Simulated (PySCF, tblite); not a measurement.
**C2H10B3NO: geometry, infrared bands and NMR shifts**

Wanted: the infrared bands and NMR shifts of C2H10B3NO (`BN(B)BCOC`), by calculation.

The runs use tblite 0.8.0 and PySCF 2.14.0, with density-fitted response routines of our own; the level of theory stands in each step. All values are computed, except where a source is named. Atoms are numbered from 0 throughout.

### Step 1. The starting structure

17 atoms, charge 0, multiplicity 1; geometry from: force field or distance geometry start.

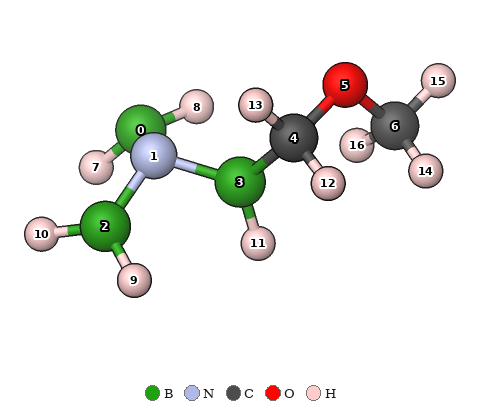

The starting geometry (boron green, nitrogen light blue, carbon dark grey, oxygen red, hydrogen pink), atoms numbered.

### Step 2. Relaxing the molecule with GFN2-xTB

What the job is given:

```
{"job": {"kind": "relax", "xc": "GFN2-xTB", "basis": "xTB"}, "charge": 0, "multiplicity": 1}
B     -1.383800     1.522200     1.102900
N     -1.434900     0.061000     0.728000
B     -2.679300    -0.324000    -0.045400
B     -0.249500    -0.133200    -0.236300
C      0.814400    -1.230000     0.195300
O      1.998900    -0.731200     0.660900
C      2.570500     0.061500    -0.368200
H     -2.285200     2.210400     0.752500
H     -0.318000     2.044400     1.073400
H     -2.607700    -0.972400    -1.039500
H     -3.700200     0.268400     0.200500
H     -0.337500     0.219100    -1.350100
H      1.026600    -1.838600    -0.702200
H      0.383900    -1.833100     1.007400
H      2.730300    -0.564400    -1.236800
H      3.566400     0.333700     0.041600
H      1.898300     0.918200    -0.495100
```

On the command line:

```bash
> OMP_NUM_THREADS=1 python probes_run.py task.json out
```

This one command runs all jobs of the session in turn.

The program printed:

```text
step      E/eV     max force
  0    -545.50618    3.798
  1    -545.94948    2.771
  2    -546.32359    1.504
  3    -546.47036    1.202
  4    -546.67021    0.998
  5    -546.74581    0.936
  6    -546.85445    0.966
  7    -546.89957    0.776
  8    -546.96498    0.568
  9    -547.00149    0.560
 10    -547.05062    0.414
 11    -547.07880    0.402
 12    -547.09450    0.383
 13    -547.10581    0.359
 14    -547.11968    0.346
 15    -547.13450    0.359
 16    -547.14976    0.299
 17    -547.16408    0.298
 18    -547.17776    0.269
 19    -547.19192    0.294
 20    -547.20700    0.329
 21    -547.22168    0.271
 22    -547.23206    0.182
 23    -547.23719    0.140
 24    -547.24010    0.114
 25    -547.24249    0.105
 26    -547.24462    0.095
 27    -547.24625    0.102
 28    -547.24752    0.098
 29    -547.24882    0.119
 30    -547.25044    0.123
 31    -547.25228    0.085
 32    -547.25338    0.083
 33    -547.25434    0.076
 34    -547.25537    0.073
 35    -547.25633    0.062
 36    -547.25695    0.054
 37    -547.25733    0.048
 38    -547.25768    0.049
 39    -547.25806    0.040
 40    -547.25836    0.040
 41    -547.25857    0.030
 42    -547.25876    0.033
 43    -547.25902    0.039
 44    -547.25930    0.035
 45    -547.25952    0.032
 46    -547.25969    0.035
 47    -547.25989    0.039
 48    -547.26018    0.043
 49    -547.26056    0.041
 50    -547.26092    0.051
 51    -547.26123    0.052
 52    -547.26152    0.044
 53    -547.26184    0.038
 54    -547.26209    0.033
 55    -547.26226    0.037
 56    -547.26238    0.037
 57    -547.26253    0.037
 58    -547.26273    0.035
 59    -547.26292    0.030
 60    -547.26308    0.027
 61    -547.26321    0.029
 62    -547.26335    0.027
 63    -547.26349    0.026
 64    -547.26362    0.025
 65    -547.26373    0.023
 66    -547.26386    0.023
 67    -547.26401    0.027
 68    -547.26415    0.029
 69    -547.26428    0.028
 70    -547.26447    0.038
 71    -547.26479    0.054
 72    -547.26538    0.072
 73    -547.26620    0.071
 74    -547.26707    0.060
 75    -547.26786    0.049
 76    -547.26855    0.063
 77    -547.26907    0.094
 78    -547.26929    0.090
 79    -547.26984    0.041
 80    -547.27002    0.033
 81    -547.27017    0.031
 82    -547.27032    0.030
 83    -547.27057    0.033
 84    -547.27090    0.042
 85    -547.27135    0.053
 86    -547.27196    0.075
 87    -547.27147    0.168
 88    -547.27324    0.076
 89    -547.27410    0.073
 90    -547.27501    0.282
 91    -547.27712    0.064
 92    -547.27808    0.062
 93    -547.27265    0.455
 94    -547.27942    0.045
 95    -547.28010    0.050
 96    -547.28083    0.167
 97    -547.28153    0.074
 98    -547.28190    0.060
 99    -547.28397    0.078
100    -547.28543    0.103
101    -547.28812    0.116
102    -547.29083    0.162
103    -547.28867    0.369
104    -547.29422    0.192
105    -547.29726    0.192
106    -547.30057    0.139
107    -547.30326    0.210
108    -547.30713    0.098
109    -547.31198    0.072
110    -547.31577    0.135
111    -547.31915    0.126
112    -547.32174    0.193
113    -547.32401    0.127
114    -547.32598    0.075
115    -547.32696    0.092
116    -547.32828    0.075
117    -547.32981    0.077
118    -547.33119    0.093
119    -547.33320    0.087
120    -547.33474    0.111
121    -547.33631    0.176
122    -547.33893    0.125
123    -547.34207    0.117
124    -547.34565    0.127
125    -547.34991    0.164
126    -547.35393    0.161
127    -547.35763    0.183
128    -547.35913    0.192
129    -547.35578    0.401
130    -547.36486    0.107
131    -547.36660    0.070
132    -547.36854    0.201
133    -547.37014    0.136
134    -547.37218    0.091
135    -547.37568    0.116
136    -547.37802    0.157
137    -547.38019    0.160
138    -547.38213    0.104
139    -547.38511    0.127
140    -547.38714    0.147
141    -547.38919    0.115
142    -547.39274    0.120
143    -547.39478    0.101
144    -547.39806    0.096
145    -547.40008    0.146
146    -547.40207    0.201
147    -547.40505    0.146
148    -547.40845    0.102
149    -547.41005    0.087
150    -547.41181    0.100
151    -547.41285    0.104
152    -547.41413    0.099
153    -547.41527    0.081
154    -547.41654    0.077
155    -547.41795    0.088
156    -547.41954    0.094
157    -547.42058    0.081
158    -547.42122    0.055
159    -547.42158    0.045
160    -547.42183    0.027
161    -547.42197    0.025
162    -547.42209    0.029
163    -547.42229    0.030
164    -547.42263    0.048
165    -547.42318    0.073
166    -547.42393    0.085
167    -547.42481    0.085
168    -547.42577    0.076
169    -547.42696    0.086
170    -547.42855    0.101
171    -547.43045    0.095
172    -547.43236    0.104
173    -547.43412    0.085
174    -547.43559    0.102
175    -547.43667    0.072
176    -547.43739    0.153
177    -547.43848    0.080
178    -547.43946    0.066
179    -547.44091    0.082
180    -547.44273    0.108
181    -547.44454    0.117
182    -547.44582    0.165
183    -547.44784    0.142
184    -547.44987    0.162
185    -547.45269    0.116
186    -547.45614    0.169
187    -547.45958    0.136
188    -547.46199    0.114
189    -547.46410    0.116
190    -547.46547    0.123
191    -547.46724    0.106
192    -547.46810    0.143
193    -547.46991    0.116
194    -547.47097    0.068
195    -547.47236    0.070
196    -547.47387    0.088
197    -547.47537    0.106
198    -547.47606    0.133
199    -547.47698    0.064
200    -547.47755    0.052
201    -547.47831    0.065
202    -547.47893    0.065
203    -547.47955    0.063
204    -547.48000    0.051
205    -547.48032    0.048
206    -547.48074    0.042
207    -547.48130    0.060
208    -547.48191    0.081
209    -547.48247    0.082
210    -547.48292    0.059
211    -547.48331    0.040
212    -547.48360    0.038
213    -547.48391    0.043
214    -547.48414    0.043
215    -547.48437    0.029
216    -547.48452    0.020
217    -547.48461    0.017
218    -547.48469    0.023
219    -547.48479    0.030
220    -547.48491    0.035
221    -547.48506    0.041
222    -547.48526    0.047
223    -547.48550    0.049
224    -547.48579    0.053
225    -547.48610    0.050
226    -547.48646    0.048
227    -547.48684    0.056
228    -547.48717    0.056
229    -547.48740    0.033
230    -547.48752    0.025
231    -547.48758    0.020
232    -547.48761    0.015
233    -547.48762    0.008
```

Step by step: (not every step is listed)

| step | energy from step 0 (eV) | largest force (eV/Å) |
| --- | --- | --- |
| 0 | 0.0000 | 3.7979 |
| 1 | -0.4433 | 2.7715 |
| 2 | -0.8174 | 1.5039 |
| 3 | -0.9642 | 1.2023 |
| 4 | -1.1640 | 0.9977 |
| 5 | -1.2396 | 0.9361 |
| 6 | -1.3483 | 0.9663 |
| 7 | -1.3934 | 0.7764 |
| 8 | -1.4588 | 0.5677 |
| 30 | -1.7443 | 0.1231 |
| 52 | -1.7553 | 0.0440 |
| 74 | -1.7609 | 0.0602 |
| 96 | -1.7747 | 0.1667 |
| 118 | -1.8250 | 0.0932 |
| 140 | -1.8810 | 0.1468 |
| 162 | -1.9159 | 0.0287 |
| 184 | -1.9437 | 0.1622 |
| 206 | -1.9746 | 0.0424 |
| 228 | -1.9810 | 0.0557 |
| 229 | -1.9812 | 0.0325 |
| 230 | -1.9813 | 0.0252 |
| 231 | -1.9814 | 0.0200 |
| 232 | -1.9814 | 0.0152 |
| 233 | -1.9814 | 0.0078 |

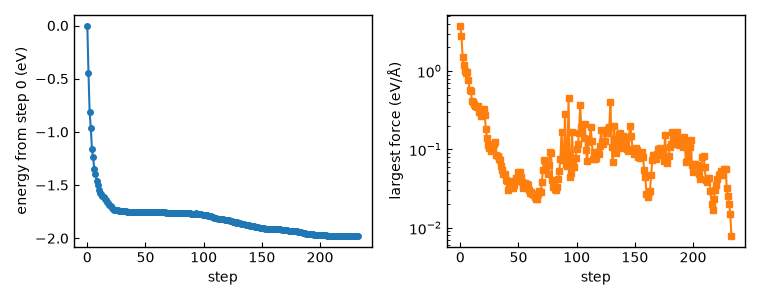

Energy and largest force along the relaxation.

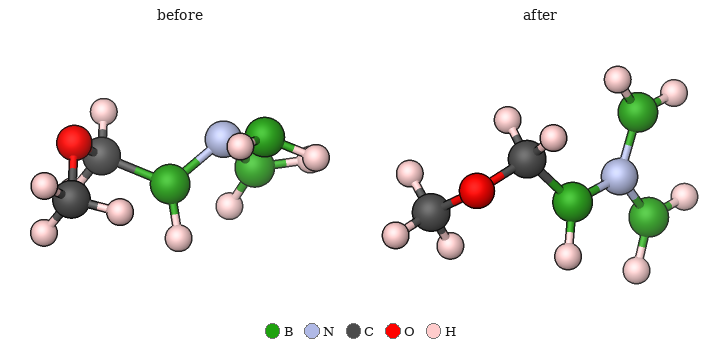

The geometry before (left) and after (right).

Close pairs (by a distance rule), those that changed most:

| bond | before (Å) | after (Å) | change (Å) |
| --- | --- | --- | --- |
| N1–B3 | 1.540 | 1.442 | -0.098 |
| N1–B2 | 1.515 | 1.434 | -0.081 |
| B0–N1 | 1.509 | 1.433 | -0.077 |
| C4–O5 | 1.367 | 1.428 | +0.061 |
| B2–H10 | 1.206 | 1.168 | -0.037 |
| C6–H15 | 1.111 | 1.089 | -0.022 |
| B2–H9 | 1.189 | 1.169 | -0.020 |
| O5–C6 | 1.419 | 1.400 | -0.019 |

The next job starts from the end point, and lists it.

### Step 3. Infrared spectrum with GFN2-xTB

What the job is given:

```
{"job": {"kind": "ir", "xc": "GFN2-xTB", "basis": "xTB"}, "charge": 0, "multiplicity": 1}
B     -1.882353     0.306588     1.493641
N     -1.535457     0.319014     0.103616
B     -2.566376     0.166959    -0.880945
B     -0.175529     0.495367    -0.342266
C      1.066903     0.352739     0.637751
O      2.349953     0.343028     0.011319
C      2.601237    -0.829925    -0.710697
H     -2.988561     0.097588     1.808163
H     -1.070073     0.523134     2.305975
H     -2.302746     0.248398    -2.017192
H     -3.663168    -0.050893    -0.541883
H      0.018225     0.756374    -1.467117
H      0.992044    -0.527342     1.298006
H      1.104243     1.225522     1.300089
H      2.574732    -1.713147    -0.056369
H      3.598037    -0.726573    -1.136006
H      1.871891    -0.974802    -1.517072
```

The program printed:

```text
mode    cm-1     km/mol
  1      45.5      1.39
  2      64.0      1.42
  3     142.6      0.27
  4     159.7      3.25
  5     190.5      1.33
  6     224.0      2.22
  7     246.2      2.77
  8     307.3      6.46
  9     330.1      0.70
 10     407.1      2.15
 11     423.8      1.36
 12     493.9      8.25
 13     556.8      8.71
 14     845.9     49.48
 15     860.2    141.71
 16     861.8    214.06
 17     876.4     41.62
 18     905.4      9.11
 19     933.5      3.41
 20     945.5     23.48
 21     975.7     13.15
 22    1082.6     39.51
 23    1115.4     27.04
 24    1134.1     23.58
 25    1140.6     18.36
 26    1172.7      1.89
 27    1232.1     57.40
 28    1248.3     19.17
 29    1274.1    259.40
 30    1298.6    408.08
 31    1317.6    143.49
 32    1406.4      1.09
 33    1432.4     14.06
 34    1469.8      4.44
 35    1495.3      2.77
 36    2635.0     34.33
 37    2641.3    216.98
 38    2646.5     28.03
 39    2667.1     94.92
 40    2674.9    246.63
 41    2829.0     61.22
 42    2872.1     71.59
 43    2913.6     46.03
 44    2927.6     29.20
 45    3022.9     24.28
```

The strongest bands and the atoms that carry them (share of the mass-weighted mode):

| cm⁻¹ | km/mol | atoms |
| --- | --- | --- |
| 860 | 141.7 | H9 33 %, H10 32 %, B2 25 % |
| 862 | 214.1 | H7 35 %, H8 34 %, B0 26 % |
| 1274 | 259.4 | N1 22 %, H12 16 %, B0 12 % |
| 1299 | 408.1 | N1 39 %, B2 21 %, B0 18 % |
| 1318 | 143.5 | H12 33 %, C4 17 %, B3 15 %, H13 14 % |
| 2641 | 217.0 | H7 28 %, H11 22 %, H8 19 %, H10 17 % |
| 2667 | 94.9 | H8 29 %, H10 21 %, H7 19 %, H9 18 % |
| 2675 | 246.6 | H10 32 %, H7 24 %, H8 17 %, H9 16 % |

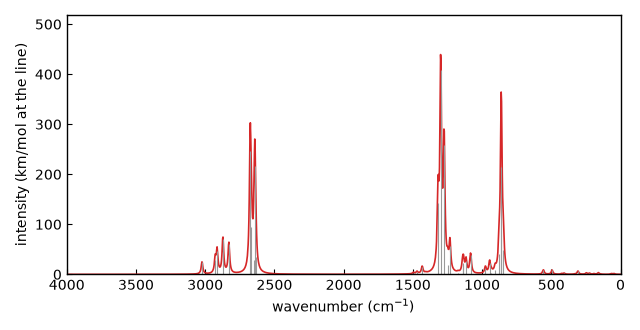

The infrared spectrum from these modes, unscaled. Lines are broadened to a width of 14 cm⁻¹ (Lorentzian).

### Step 4. Nuclear shieldings: PBE0/pcSseg-1

Settings changed since step 3:

```diff
@@ -1,2 +1,2 @@
-{"job": {"kind": "ir", "xc": "GFN2-xTB", "basis": "xTB"}, "charge": 0, "multiplicity": 1}
+{"job": {"kind": "nmr", "xc": "PBE0", "basis": "pcSseg-1"}, "charge": 0, "multiplicity": 1}
 B     -1.882353     0.306588     1.493641
```

Level: GIAO PBE0/pcSseg-1 NMR shielding, non-relativistic, gas phase.

The program printed:

```text
coarse grid: 13784 points
cycle   1  E = -286.2826703512  dE =  5.482e-01  |g| = 5.565e-01  |ddm| = 3.369e+00
cycle   2  E = -286.2280752511  dE =  5.460e-02  |g| = 7.939e-01  |ddm| = 1.242e+00
cycle   3  E = -286.3451191662  dE = -1.170e-01  |g| = 6.788e-02  |ddm| = 7.874e-01
cycle   4  E = -286.3458292679  dE = -7.101e-04  |g| = 2.845e-02  |ddm| = 5.496e-02
cycle   5  E = -286.3459994780  dE = -1.702e-04  |g| = 8.802e-03  |ddm| = 2.326e-02
cycle   6  E = -286.3460133701  dE = -1.389e-05  |g| = 2.884e-03  |ddm| = 6.275e-03
cycle   7  E = -286.3460151163  dE = -1.746e-06  |g| = 4.340e-04  |ddm| = 2.427e-03
final grid: 131960 points
cycle   8  E = -286.3931168261  dE = -4.973e-05  |g| = 1.171e-02  |ddm| = 2.898e-02
cycle   9  E = -286.3930934913  dE =  2.333e-05  |g| = 1.648e-02  |ddm| = 1.788e-02
cycle  10  E = -286.3931446485  dE = -5.116e-05  |g| = 1.581e-03  |ddm| = 1.067e-02
cycle  11  E = -286.3931452076  dE = -5.591e-07  |g| = 2.248e-04  |ddm| = 1.635e-03
cycle  12  E = -286.3931452191  dE = -1.149e-08  |g| = 5.617e-05  |ddm| = 2.524e-04
cycle  13  E = -286.3931452200  dE = -9.062e-10  |g| = 1.232e-05  |ddm| = 7.468e-05
converged SCF energy = -286.3931452200

GIAO shielding tensors (ppm)
atom      isotropic    diamagn.    paramagn.     s11        s22        s33       span
  0 B       40.904     196.655    -155.751    -15.057     26.692    111.076    126.132
  1 N       29.621     324.641    -295.021   -112.746    -93.244    294.852    407.598
  2 B       37.065     193.796    -156.731    -18.360     27.933    101.621    119.981
  3 B       30.796     196.389    -165.593    -38.677     31.617     99.449    138.126
  4 C      110.793     252.615    -141.822     86.748     89.098    156.533     69.785
  5 O      329.376     393.691     -64.315    307.269    320.257    360.601     53.332
  6 C      124.705     246.197    -121.492     94.429     98.386    181.300     86.872
  7 H       25.615      30.640      -5.025     23.548     26.320     26.975      3.427
  8 H       25.709      31.643      -5.934     21.707     25.678     29.743      8.036
  9 H       25.532      29.895      -4.363     22.452     26.280     27.865      5.413
 10 H       25.594      29.752      -4.158     23.241     26.476     27.065      3.824
 11 H       24.766      32.213      -7.447     20.081     25.509     28.707      8.626
 12 H       28.266      33.228      -4.961     23.501     27.932     33.366      9.865
 13 H       27.376      31.382      -4.005     22.520     26.648     32.961     10.441
 14 H       28.612      29.867      -1.255     25.306     26.531     34.000      8.695
 15 H       27.773      28.017      -0.244     24.052     25.371     33.897      9.845
 16 H       28.189      31.036      -2.847     24.364     26.776     33.428      9.064
```

It took 77 s on 1 thread of Intel Xeon at 2.50GHz, shared host; peak memory 0.71 GiB.

Shifts follow as δ = σ(reference) − σ, with reference shieldings (ppm) from runs at the same level and on the same kind of geometry: ¹H TMS 31.72, ¹³C TMS 186.9, ¹⁵N NH3 267.7, ¹⁷O H2O 336.1, ¹¹B BF3·OEt2 100.1. The references are single molecules in the gas phase, so shifts against H2O, NH3, PH3, H3PO4 or CFCl3 are not on the usual liquid scales and can be off by tens of ppm. Atoms listed in one row are averaged.

| atoms | environment | σ (ppm) | δ (ppm) | δ scaled to CDCl3 |
| --- | --- | --- | --- | --- |
| C4 | sp3 CH2 bonded to B and O | 110.8 | 76.1 | 72.4 |
| C6 | methyl carbon bonded to O | 124.7 | 62.2 | 58.8 |
| H11 | hydrogen on a boron bonded to C, N | 24.77 | 6.95 | – |
| H7, H8, H9, H10 | hydrogen on a boron bonded to N | 25.61 | 6.10 | – |
| H12, H13 | hydrogen on an sp3 CH2 bonded to B and O | 27.82 | 3.90 | 3.78 |
| H14, H15, H16 | hydrogen on a methyl carbon bonded to O | 28.19 | 3.53 | 3.43 |
| B3 | boron bonded to C, N, H | 30.8 | 69.3 | – |
| B0, B2 | boron bonded to N, 2 H | 39.0 | 61.1 | – |
| N1 | nitrogen bonded to 3 B | 29.6 | 238.1 | – |
| O5 | ether oxygen | 329.4 | 6.7 | – |

The scaled column applies a straight-line fit of computed shieldings to shifts measured in CDCl3 (root-mean-square error 0.16 ppm for H, 1.9 ppm for C).

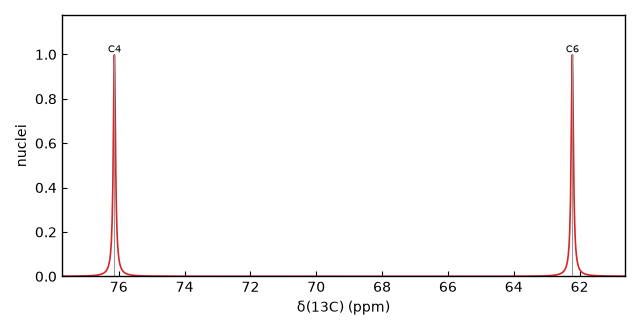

¹³C lines at the computed shifts, without couplings. Lines are broadened to a width of 0.08 ppm (Lorentzian).

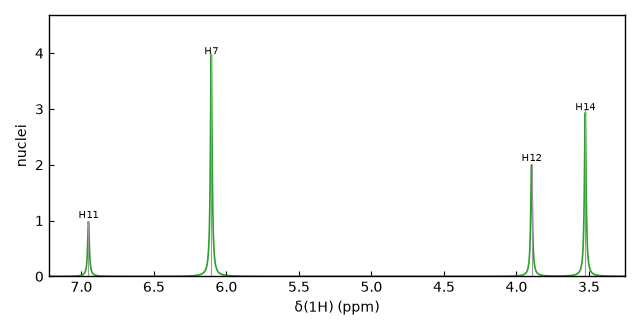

¹H lines at the computed shifts, without couplings. Lines are broadened to a width of 0.01 ppm (Lorentzian).

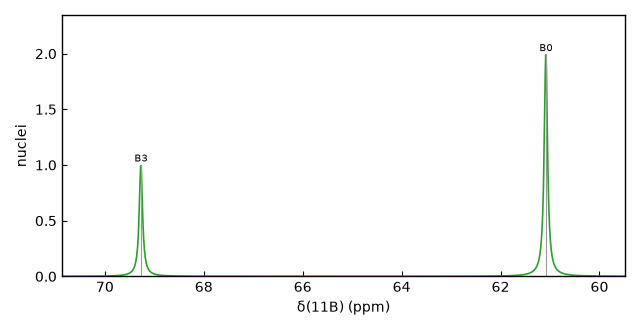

¹¹B lines at the computed shifts, without couplings. Lines are broadened to a width of 0.08 ppm (Lorentzian).

The run also stored atomic charges by several schemes (e):

| atoms | Mulliken | IAO | Hirshfeld | ESP fit |
| --- | --- | --- | --- | --- |
| B0, B2 | 0.18 | 0.09 | 0.17 | 0.26 |
| N1 | -0.64 | -0.36 | -0.20 | -0.16 |
| B3 | 0.35 | 0.22 | 0.19 | 0.28 |
| C4 | -0.17 | -0.20 | -0.07 | -0.12 |
| O5 | -0.52 | -0.39 | -0.15 | -0.35 |
| C6 | -0.03 | -0.20 | -0.04 | -0.13 |

ESP fit charges:

B0 0.28; N1 -0.16; B2 0.25; B3 0.28; C4 -0.12; O5 -0.35; C6 -0.13; H7 -0.11; H8 -0.13; H9 -0.11; H10 -0.10; H11 -0.08; H12 0.09; H13 0.13; H14 0.08; H15 0.12; H16 0.07

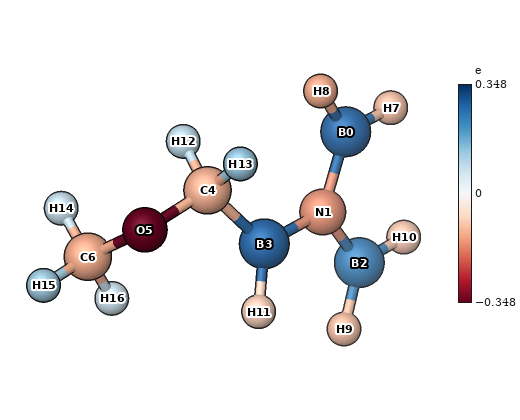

ESP fit charges, as colours on the atoms.

Mayer bond orders: B0–N1 1.13, N1–B2 1.11, N1–B3 1.04, B3–C4 1.00, C4–O5 0.88, O5–C6 0.95.

The fields below are evaluated on a grid from the run's orbitals.

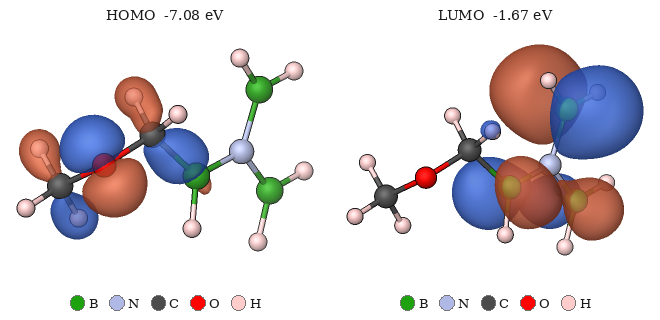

PBE0/pcSseg-1 orbitals near the gap, drawn at the value that encloses 70 % of each; the two colours are the two signs.

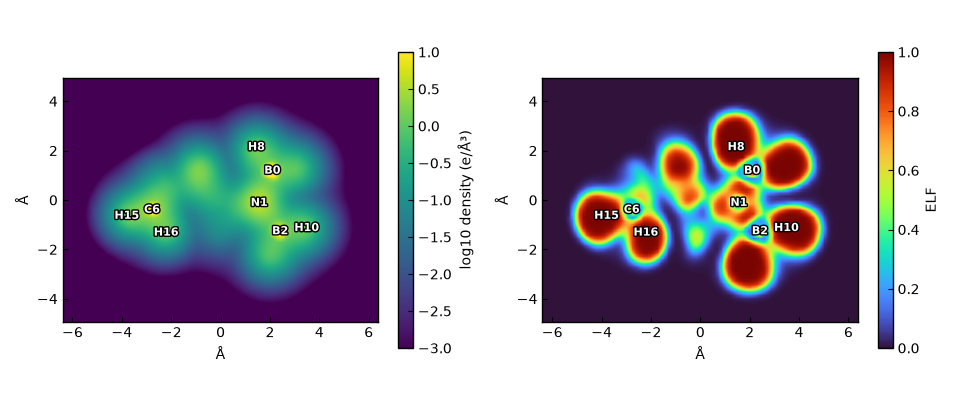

Density (left) and ELF (right) in a plane through or near 8 of the atoms.

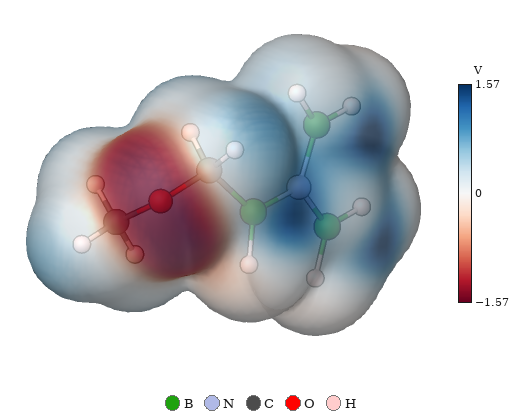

Electrostatic potential on the surface of density 0.002 e/bohr³; red is low, blue high. It runs from -1.57 V near O5 to 1.46 V near B0.

### Step 5. Outcome

```
                                                                    quantity                       value
                                   strongest single infrared mode (GFN2-xTB)       1299 cm⁻¹, 408 km/mol
                                                zero-point energy (GFN2-xTB)               80.7 kcal/mol
                                      ¹³C shifts against TMS (PBE0/pcSseg-1)              76.1, 62.2 ppm
      ¹H shifts against TMS (PBE0/pcSseg-1, means over atoms taken as alike)  6.95, 6.10, 3.90, 3.53 ppm
¹¹B shifts against BF3·OEt2 (PBE0/pcSseg-1, means over atoms taken as alike)              69.3, 61.1 ppm
                                      ¹⁵N shifts against NH3 (PBE0/pcSseg-1)                   238.1 ppm
                                      ¹⁷O shifts against H2O (PBE0/pcSseg-1)                     6.7 ppm
                                       surface potential, least and greatest          -1.57 V and 1.46 V
```

In words: Relaxing lowered the energy by 1.981 eV in 233 steps; the close pair that moved most is N1–B3, from 1.540 to 1.442 Å. No mode is imaginary among the 45: a minimum at this level. The strongest single mode, at 1299 cm⁻¹, has its largest shares on N1, B2 and B0 (the list is cut at 3 atoms). Unscaled tight-binding wavenumbers are off by several per cent, some by more. Its intensities can rank the bands wrongly. At PBE0/pcSseg-1: Shielding is most anisotropic at N1 (span 408 ppm, paramagnetic term -295 ppm). At PBE0/pcSseg-1, counted by nearest atom on the grid, the HOMO lies on O5 59 %; B3 7 %, the LUMO on B0 39 %; B3 13 %.
